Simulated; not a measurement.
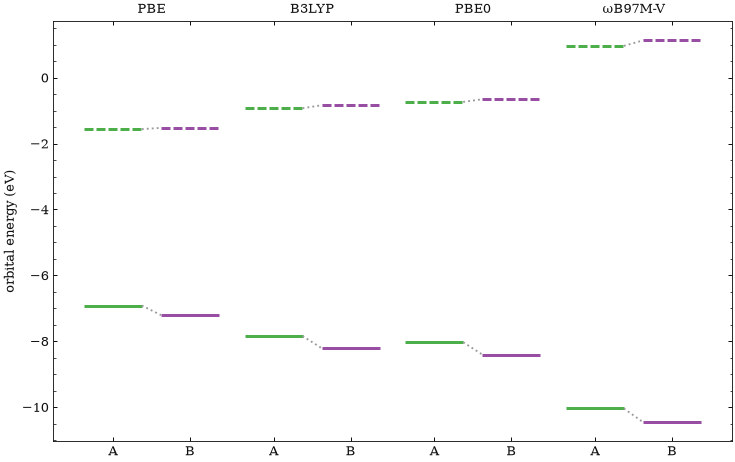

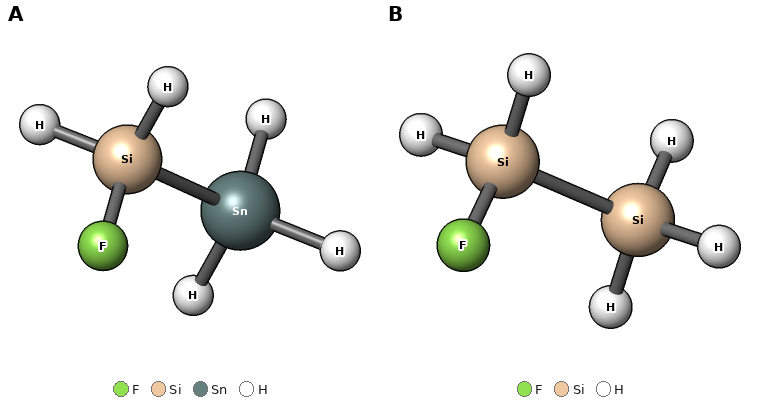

One change: A, SnSiH₅F (SMILES F[SiH2][SnH3]), becomes B, Si₂H₅F (SMILES F[SiH2][SiH3]). SnH₃ on Si is replaced by SiH₃. HOMO (solid) and LUMO (dashed) computed in def2-TZVPP at PBE0-D4/def2-TZVP geometries, both minima by their frequencies, gas phase. Empty levels above zero depend strongly on the basis.

### What does the change do to HOMO and LUMO?

PBE: the HOMO falls by 0.29 eV, the LUMO rises by 0.04 eV, and the separation goes from 5.36 to 5.68 eV. B3LYP: the HOMO falls by 0.37 eV, the LUMO rises by 0.09 eV, and the separation goes from 6.91 to 7.38 eV. PBE0: the HOMO falls by 0.38 eV, the LUMO rises by 0.08 eV, and the separation goes from 7.29 to 7.75 eV. ωB97M-V: the HOMO falls by 0.42 eV, the LUMO rises by 0.17 eV, and the separation goes from 11.00 to 11.59 eV.

### Do the functionals agree on the effect?

They agree on the direction for both levels; the HOMO shift lies between −0.42 and −0.29 eV and the LUMO shift between 0.04 and 0.17 eV, while the separations themselves differ by up to 5.9 eV between functionals.

Caveats: core potentials past krypton; spin-orbit coupling is left out, and with Sn it can shift these values.
